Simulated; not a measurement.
**Geometry relaxation, with input and output: C$_{2}$H$_{8}$BCl$_{2}$N (part 1 of 2)**

- system: C$_{2}$H$_{8}$BCl$_{2}$N
- method: RKS revPBE-D4/6-31G*

The input holds or restrains some coordinates. It belongs to a series of runs on one base structure; here: pulled along the bonds that form and break, towards end B. Figures and captions count atoms from 1; the log counts them from 0 in places.

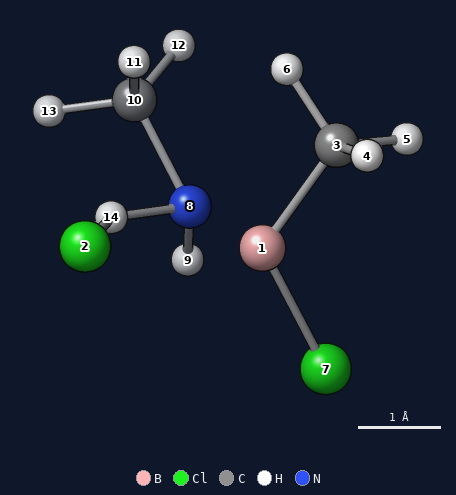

The structure as given in the input (ball-and-stick view, seen at a tilt; atoms are numbered from 1 in the order of the input). Bond lengths as drawn: B–C 1.60 Å, B–Cl 1.86 Å, Cl–H 1.38 Å, C–H 1.11 Å, C–N 1.47 Å and H–N 1.06 to 1.18 Å.

### Input
```yaml
crystal:
  periodic: [false, false, false]
  atoms:
    - { symbol: B, position_ang: [0.0, 0.0, 0.0] }
    - { symbol: Cl, position_ang: [0.0, 0.0, 2.21] }
    - { symbol: C, position_ang: [1.3856, 0.0, -0.8] }
    - { symbol: H, position_ang: [1.7152, -1.0462, -0.9702] }
    - { symbol: H, position_ang: [1.2491, 0.508, -1.7774] }
    - { symbol: H, position_ang: [2.1552, 0.5381, -0.2082] }
    - { symbol: Cl, position_ang: [-1.6108, 0.0, -0.93] }
    - { symbol: "N", position_ang: [-0.2314, 1.7403, 0.5833] }
    - { symbol: H, position_ang: [-1.1621, 2.2275, 0.4417] }
    - { symbol: C, position_ang: [0.8754, 2.4476, 1.2434] }
    - { symbol: H, position_ang: [1.7017, 1.7348, 1.4467] }
    - { symbol: H, position_ang: [1.2427, 3.26, 0.5822] }
    - { symbol: H, position_ang: [0.5189, 2.8827, 2.2003] }
    - { symbol: H, position_ang: [-0.1665, 1.2523, 1.6502] }
basis:
  gaussian: { orbitals: "6-31G*" }
hamiltonian:
  xc: revpbe
  dispersion: d4
relax:
  f_tol: 0.15
  max_steps: 25
  restrain:
    - { distance: [0, 7], at: 1.55, k: 30.0 }
    - { distance: [13, 1], at: 1.37, k: 30.0 }
    - { distance: [0, 1], at: 3.06, k: 30.0 }
    - { distance: [13, 7], at: 2.26, k: 30.0 }
```

Hardware: 4 threads of Intel Xeon (Sapphire Rapids), 64 GiB of memory available, shared host.

Launched with:
```bash
dft run input.yaml --threads 4 --pin off --max-ram 5120MiB --backend cpu --events-out ev --progress --plain --runs-dir out
```

### Log
```
The last accepted step is kept in [file] (removed where the run ends without a failure and the disk answers)
Engine: dft, x86_64-unknown-linux-gnu
Functional definition: revPBE
  parameter kappa = 1.245
  parameter beta = 0.06672455060314922
  exchange = pbe_x(kappa = kappa, mu = beta*pi^2/3)
  correlation = pbe_c(beta = beta)
1469 factors; their error is unknown
mean field evaluation 1: about -29397.5894 eV, gradient 6.8e1 eV
mean field evaluation 2: about -29334.4463 eV, gradient 1.5e2 eV
mean field evaluation 4: about -29407.8980 eV, gradient 8.3e0 eV
mean field evaluation 8: about -29408.1056 eV, gradient 1.4e-1 eV
mean field evaluation 16: about -29408.0185 eV, gradient 8.4e-4 eV
mean field -29408.01848017 eV, -1080.7247456752 hartree, gradient 5.5e-5 eV, S^2 0.000000; 0 other end points of the search recorded, 0 dependent functions left out
the calculation of the forces begins
reference -29408.01851459 eV, -1080.7247469402 hartree; 33, 33 occupied and 81, 81 virtual orbitals, 1469 factors
relax step   1: F+E_penalty+E_count = -29409.16303006 eV  Δ(F+E_penalty+E_count) = +0.000e0 eV  max|allowed force component| = 6.527e0 eV/Å  E_restraint = 29.84769680 eV  max|allowed force component, restraints' pulls added| = 3.269e1 eV/Å  Δτ_max = 0.0000 Å  (31 SCF iters, accepted)
  distance B 0 - N 7 = 1.8500 Å
  distance H 13 - Cl 1 = 1.3818 Å
  distance B 0 - Cl 1 = 2.2100 Å
  distance H 13 - N 7 = 1.1750 Å
these checks for a lower state are left out or cut short: starts, cluster_reference, orbital_swaps, neighbouring_geometries, increment
1469 factors; their error is unknown
mean field -29408.85830184 eV, -1080.7556085525 hartree, gradient 1.4e-5 eV, S^2 0.000000; 0 other end points of the search recorded, 0 dependent functions left out
[... from here on the field's lines of each further geometry are left out, up to the last ...]
relax step   2: F+E_penalty+E_count = -29409.96676959 eV  Δ(F+E_penalty+E_count) = -8.037e-1 eV  max|allowed force component| = 5.304e0 eV/Å  E_restraint = 14.48887429 eV  max|allowed force component, restraints' pulls added| = 2.296e1 eV/Å  Δτ_max = 0.1949 Å  (35 SCF iters, accepted)
relax step   3: F+E_penalty+E_count = -29410.76054545 eV  Δ(F+E_penalty+E_count) = -7.938e-1 eV  max|allowed force component| = 5.087e0 eV/Å  E_restraint = 3.82154464 eV  max|allowed force component, restraints' pulls added| = 1.210e1 eV/Å  Δτ_max = 0.1948 Å  (35 SCF iters, accepted)
relax step   4: F+E_penalty+E_count = -29411.46569961 eV  Δ(F+E_penalty+E_count) = -7.052e-1 eV  max|allowed force component| = 2.846e0 eV/Å  E_restraint = 0.33467265 eV  max|allowed force component, restraints' pulls added| = 3.225e0 eV/Å  Δτ_max = 0.1948 Å  (35 SCF iters, accepted)
relax step   5: F+E_penalty+E_count = -29412.13001262 eV  Δ(F+E_penalty+E_count) = -6.643e-1 eV  max|allowed force component| = 1.988e0 eV/Å  E_restraint = 0.07894449 eV  max|allowed force component, restraints' pulls added| = 1.062e0 eV/Å  Δτ_max = 0.1942 Å  (37 SCF iters, accepted)
relax step   6: F+E_penalty+E_count = -29412.22408410 eV  Δ(F+E_penalty+E_count) = -9.407e-2 eV  max|allowed force component| = 2.819e0 eV/Å  E_restraint = 0.10100380 eV  max|allowed force component, restraints' pulls added| = 2.819e0 eV/Å  Δτ_max = 0.1948 Å  (30 SCF iters, accepted)
relax step   7: F+E_penalty+E_count = -29412.41116645 eV  Δ(F+E_penalty+E_count) = -1.871e-1 eV  max|allowed force component| = 2.050e0 eV/Å  E_restraint = 0.08847526 eV  max|allowed force component, restraints' pulls added| = 1.251e0 eV/Å  Δτ_max = 0.2000 Å  (29 SCF iters, accepted)
relax step   8: F+E_penalty+E_count = -29412.43807606 eV  Δ(F+E_penalty+E_count) = -2.691e-2 eV  max|allowed force component| = 2.416e0 eV/Å  E_restraint = 0.05142993 eV  max|allowed force component, restraints' pulls added| = 1.027e0 eV/Å  Δτ_max = 0.1968 Å  (29 SCF iters, accepted)
relax step   9: F+E_penalty+E_count = -29412.50253243 eV  Δ(F+E_penalty+E_count) = -6.446e-2 eV  max|allowed force component| = 2.184e0 eV/Å  E_restraint = 0.06379381 eV  max|allowed force component, restraints' pulls added| = 5.246e-1 eV/Å  Δτ_max = 0.1991 Å  (31 SCF iters, accepted)
relax step  10: F+E_penalty+E_count = -29412.53995903 eV  Δ(F+E_penalty+E_count) = -3.743e-2 eV  max|allowed force component| = 2.086e0 eV/Å  E_restraint = 0.07689253 eV  max|allowed force component, restraints' pulls added| = 4.680e-1 eV/Å  Δτ_max = 0.0928 Å  (31 SCF iters, accepted)
relax step  11: F+E_penalty+E_count = -29412.53860948 eV  Δ(F+E_penalty+E_count) = +1.350e-3 eV  max|allowed force component| = 1.937e0 eV/Å  E_restraint = 0.07402800 eV  max|allowed force component, restraints' pulls added| = 3.418e-1 eV/Å  Δτ_max = 0.1727 Å  (29 SCF iters, accepted)
relax step  12: F+E_penalty+E_count = -29412.56325244 eV  Δ(F+E_penalty+E_count) = -2.464e-2 eV  max|allowed force component| = 2.009e0 eV/Å  E_restraint = 0.08107379 eV  max|allowed force component, restraints' pulls added| = 1.901e-1 eV/Å  Δτ_max = 0.0688 Å  (30 SCF iters, accepted)
the calculation of the forces begins
reference -29411.57285490 eV, -1080.8553665373 hartree; 33, 33 occupied and 81, 81 virtual orbitals, 1469 factors
relax step  13: F+E_penalty+E_count = -29412.56609348 eV  Δ(F+E_penalty+E_count) = -2.841e-3 eV  max|allowed force component| = 1.906e0 eV/Å  E_restraint = 0.08206535 eV  max|allowed force component, restraints' pulls added| = 5.609e-2 eV/Å  Δτ_max = 0.0274 Å  (32 SCF iters, accepted)
  distance B 0 - N 7 = 1.4842 Å
  distance H 13 - Cl 1 = 1.3403 Å
  distance B 0 - Cl 1 = 3.0736 Å
  distance H 13 - N 7 = 2.2517 Å
1469 factors; their error is unknown
mean field evaluation 128: about -29411.5728 eV, gradient 2.6e-4 eV
```

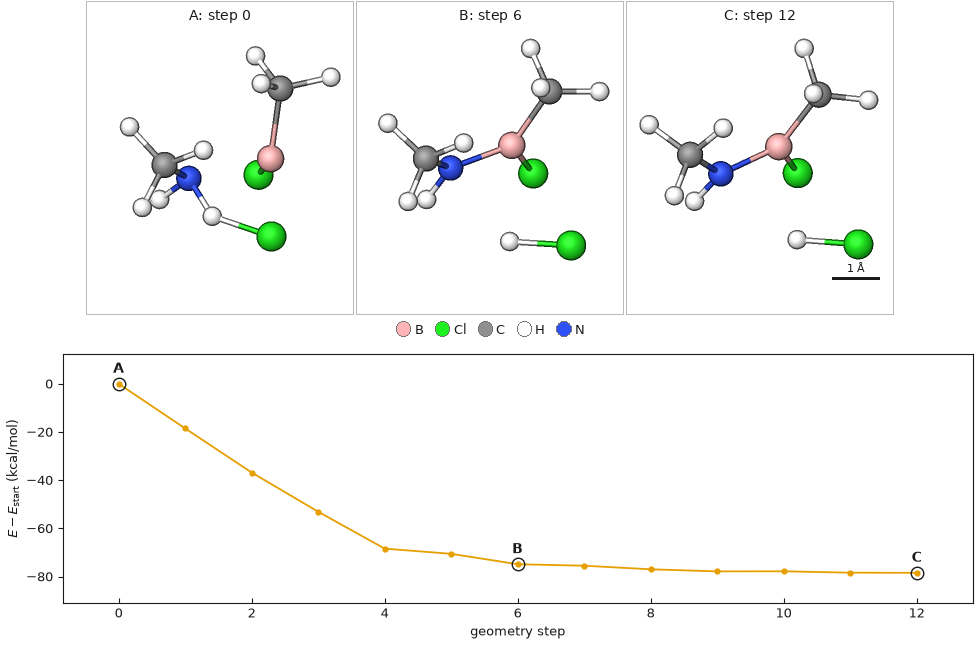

Frames of the restrained relaxation (ball-and-stick view, seen at a tilt) above the curves, on which the letters mark them (the first geometry is step 0 here and step 1 in the log).

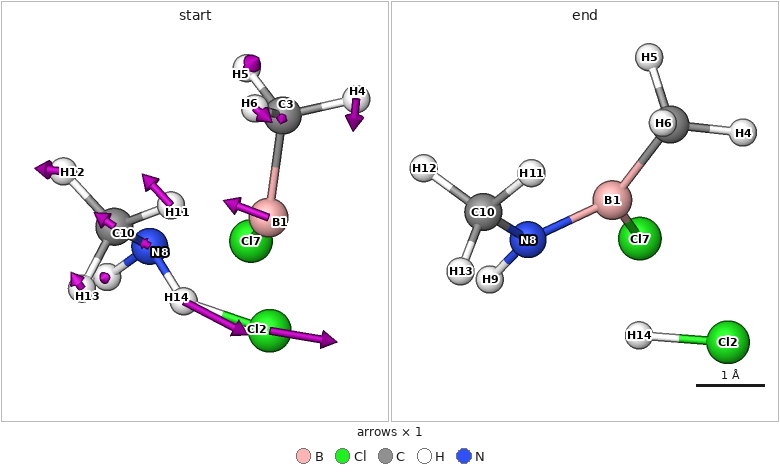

Before (left) and after (right) the restrained relaxation, at one scale (ball-and-stick view, seen at a tilt). The pink arrows give the displacements, at true length. H14 moves most after the best rigid fit: 1.08 Å. Largest moves by element: H 1.08 Å, Cl 1.02 Å, B 0.74 Å, C 0.39 Å, N 0.20 Å. Among the contacts that change: N8–H14 1.175 → 2.252 Å, B1–N8 1.850 → 1.484 Å, B1–Cl7 1.860 → 1.797 Å, Cl2–H14 1.382 → 1.340 Å. Bonds break: N8–H14 (1.18 → 2.25 Å). Among the angles that change: H9–N8–C10 120.0° → 114.9°, B1–C3–H6 109.5° → 113.9°, H4–C3–H5 109.4° → 107.2°. Over 12 geometry steps the energy falls by 78.5 kcal/mol. The largest force component goes from 6.5 to 1.9 eV/Å. (Atoms are counted from 1 in the order of the input.)

```
mean field -29411.57281940 eV, -1080.8553652328 hartree, gradient 2.3e-5 eV, S^2 0.000000; 1 other end points of the search recorded, 0 dependent functions left out
the calculation of the forces begins
reference -29411.57285490 eV, -1080.8553665373 hartree; 33, 33 occupied and 81, 81 virtual orbitals, 1469 factors
Total energy: -29412.56612897 eV, -1080.8918686864 hartree
Atom 0 at    -0.031475     0.661065    -0.265191 Å, force    -0.246713     1.906330     0.656965 eV/Å
Atom 1 at    -0.014158    -0.970847     2.339363 Å, force    -0.221188     0.622276     0.154138 eV/Å
Atom 2 at     1.346194     0.004289    -0.627025 Å, force     0.056088    -0.055847    -0.008341 eV/Å
Atom 3 at     1.264117    -1.093418    -0.652595 Å, force     0.017843    -0.011928    -0.014401 eV/Å
Atom 4 at     1.647684     0.333318    -1.641058 Å, force    -0.006706    -0.008748     0.002984 eV/Å
Atom 5 at     2.162901     0.271802     0.063530 Å, force    -0.008669    -0.008285    -0.003071 eV/Å
Atom 6 at    -1.570607    -0.019733    -0.894544 Å, force     0.009229     0.014808     0.004685 eV/Å
Atom 7 at    -0.180510     1.922456     0.502537 Å, force     0.184408    -1.808241    -0.841309 eV/Å
Atom 8 at    -1.108215     2.346683     0.529654 Å, force    -0.024917    -0.004258     0.030852 eV/Å
Atom 9 at     0.903995     2.781775     0.973647 Å, force     0.038928    -0.017242    -0.024807 eV/Å
Atom 10 at     1.846238     2.214264     0.963806 Å, force    -0.014314     0.027191     0.020972 eV/Å
Atom 11 at     1.034078     3.669712     0.325637 Å, force    -0.010847     0.000575     0.003339 eV/Å
Atom 12 at     0.722947     3.130262     2.006398 Å, force    -0.017054    -0.002780    -0.000974 eV/Å
Atom 13 at    -0.350188     0.293472     2.047842 Å, force     0.243912    -0.653851     0.018969 eV/Å
Dipole moment:     0.254492     0.725545     0.026888 e Å
```

### Trajectory as extended XYZ (Å, eV, eV/Å), 13 frames, from step=1 to step=13
```
14
Properties=species:S:1:pos:R:3:forces:R:3 step=1 energy=-29409.16303
B     0.0000    0.0000    0.0000   -1.0209   4.6940  -0.0878
Cl    0.0000    0.0000    2.2100    0.6557  -6.5275   2.3219
C     1.3856    0.0000   -0.8000   -0.2258  -1.1190   0.8065
H     1.7152   -1.0462   -0.9702    0.2776   0.2562  -0.1722
H     1.2491    0.5080   -1.7774   -0.1229  -0.1448   0.2945
H     2.1552    0.5381   -0.2082   -0.0670  -0.2803  -0.2435
Cl   -1.6108    0.0000   -0.9300    0.5118  -1.3136   0.6185
N    -0.2314    1.7403    0.5833   -0.0540   0.0555  -0.3000
H    -1.1621    2.2275    0.4417    1.4305  -0.3198   0.0152
C     0.8754    2.4476    1.2434    0.8656   2.3171  -1.5512
H     1.7017    1.7348    1.4467   -0.2596   0.3781  -0.0769
H     1.2427    3.2600    0.5822    0.3079   0.0270   0.3526
H     0.5189    2.8827    2.2003    0.3318   0.1210  -0.0190
H    -0.1665    1.2523    1.6502   -2.6306   1.8562  -1.9587
14
Properties=species:S:1:pos:R:3:forces:R:3 step=2 energy=-29409.96677
B    -0.0128    0.1093   -0.1237   -1.4330   5.3037   0.0213
Cl    0.0051   -0.0569    2.3964    0.1205  -2.1375   1.1080
C     1.3922   -0.0059   -0.8043    0.0568  -0.9572   0.5838
H     1.7180   -1.0470   -0.9718    0.1738   0.0981  -0.1570
H     1.2512    0.5058   -1.7762    0.0841  -0.0877   0.0803
H     2.1550    0.5350   -0.2102   -0.0878  -0.2211  -0.2262
Cl   -1.6248   -0.0153   -0.9379    0.2694  -1.3245   0.2536
N    -0.2163    1.7584    0.4417    0.7321  -1.4565   1.0652
H    -1.1534    2.2288    0.4292    0.9871  -0.4932  -0.1333
C     0.8711    2.4564    1.2211    0.1033   0.8168  -1.1340
H     1.6966    1.7410    1.4431   -0.3413   0.3996  -0.1778
H     1.2501    3.2662    0.5839    0.4008   0.3289   0.1771
H     0.5202    2.8817    2.1942    0.1134  -0.0396  -0.3459
H    -0.1792    1.1873    1.7866   -1.1793  -0.2299  -1.1150
```

The revPBE-D4/6-31G* relaxation behind this (14 atoms in its input) took 17 s of wall time on 4 threads of Intel Xeon Platinum 8488C (Sapphire Rapids). The machine was shared with other jobs. The program was a development build.
